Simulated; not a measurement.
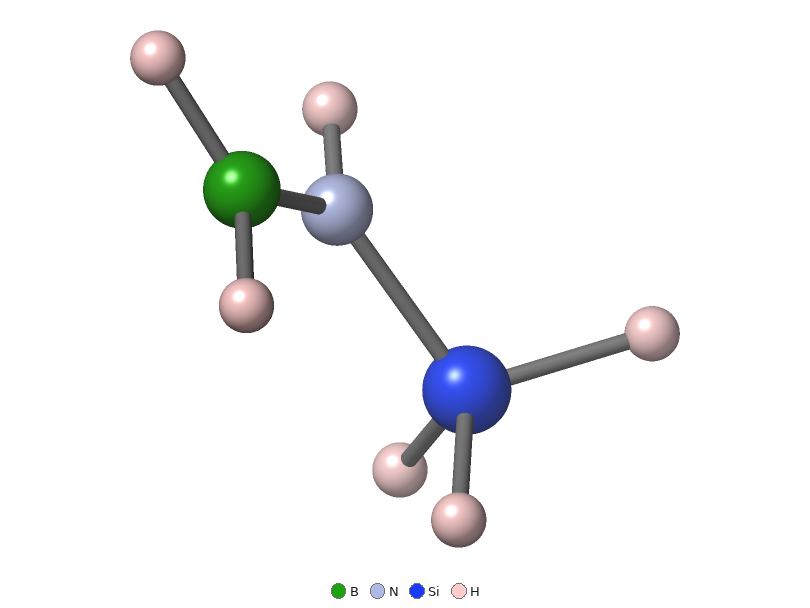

The structure as it stands in the input.

Input file:

```yaml
crystal:
  periodic: [false, false, false]
  atoms:
    - {symbol: B, position_ang: [-0.782651, 0.803200, -1.073310]}
    - {symbol: N, position_ang: [0.104439, 0.642294, -0.003963]}
    - {symbol: Si, position_ang: [0.541468, -0.858853, 0.771378]}
    - {symbol: H, position_ang: [-1.318575, -0.164283, -1.533241]}
    - {symbol: H, position_ang: [-0.990811, 1.899248, -1.509622]}
    - {symbol: H, position_ang: [0.536190, 1.482636, 0.356168]}
    - {symbol: H, position_ang: [2.006688, -1.088961, 0.666207]}
    - {symbol: H, position_ang: [-0.200496, -1.945119, 0.093341]}
    - {symbol: H, position_ang: [0.192148, -0.816362, 2.216042]}
basis:
  gaussian: {orbitals: "6-31G*"}
magnetization: {spin_polarized: true, initial_magnetization: 0}
hamiltonian: {xc: {name: BLYP}, dispersion: d3bj}
md: {timestep: 1 fs, n_steps: 20, ensemble: nvt_nose_hoover, temperature: 1000, initial_velocities: maxwell_boltzmann, seed: 409}
```

Command:

```sh
dft run in.yaml --threads 4 --pin off --events-out ev --progress --plain --max-ram 10444MiB
```

Output (its end):

```
mean field -10140.20253231 eV, -372.6455697862 hartree, gradient 2.2e-5 eV, S^2 0.000000; 0 other end points of the search recorded, 0 dependent functions left out
the calculation of the forces begins
reference -10140.20285266 eV, -372.6455815591 hartree; 16, 16 occupied and 45, 45 virtual orbitals, 799 factors
md step    19: t =    19.00 fs  T =   417.0 K  F+E_penalty+E_count = -10140.52464708 eV  E_kin = 0.377327 eV  conserved = -10140.15496845 eV  (29 SCF iters, 3 dispersion substeps)
these checks for a lower state are left out or cut short: starts, cluster_reference, orbital_swaps, neighbouring_geometries, increment
799 factors; their error is unknown
mean field -10140.11328319 eV, -372.6422899416 hartree, gradient 2.1e-5 eV, S^2 0.000000; 0 other end points of the search recorded, 0 dependent functions left out
the calculation of the forces begins
reference -10140.11360417 eV, -372.6423017375 hartree; 16, 16 occupied and 45, 45 virtual orbitals, 799 factors
799 factors; their error is unknown
mean field -10140.11328319 eV, -372.6422899416 hartree, gradient 2.1e-5 eV, S^2 0.000000; 1 other end points of the search recorded, 0 dependent functions left out
the calculation of the forces begins
reference -10140.11360417 eV, -372.6423017375 hartree; 16, 16 occupied and 45, 45 virtual orbitals, 799 factors
md step    20: t =    20.00 fs  T =   320.9 K  F+E_penalty+E_count = -10140.43554006 eV  E_kin = 0.290378 eV  conserved = -10140.15336967 eV  (29 SCF iters, 3 dispersion substeps)
Total energy: -10140.43586104 eV, -372.6541444591 hartree
Atom 0 at    -0.705901     0.747972    -1.094865 Å, force    -1.454936    -0.680817    -1.515833 eV/Å
Atom 1 at     0.072486     0.739949     0.079995 Å, force    -0.288203    -0.722735    -0.549053 eV/Å
Atom 2 at     0.531603    -0.870363     0.752811 Å, force     0.858987    -0.804099     0.973634 eV/Å
Atom 3 at    -1.197300    -0.250801    -1.649584 Å, force     0.697711     0.045713     0.852801 eV/Å
Atom 4 at    -1.124469     1.668625    -1.767351 Å, force     0.639576     0.597454     0.682120 eV/Å
Atom 5 at     0.381277     1.668181     0.354819 Å, force     0.409893    -0.028626     0.573544 eV/Å
Atom 6 at     2.024294    -1.361985     0.323871 Å, force    -1.539639     0.583762     0.294557 eV/Å
Atom 7 at    -0.542652    -1.873120     0.219568 Å, force     0.856140     0.751445     0.421438 eV/Å
Atom 8 at     0.579796    -0.927782     2.389372 Å, force    -0.179528     0.257903    -1.733207 eV/Å
Dipole moment:     0.171593     0.147192     0.214479 e Å
```

The calculation finished and met its thresholds.

The run behind this (9 atoms in its input) took 14 s (wall time) on 4 threads of Arm Neoverse V2. The host was shared with other jobs. The program was a development build.
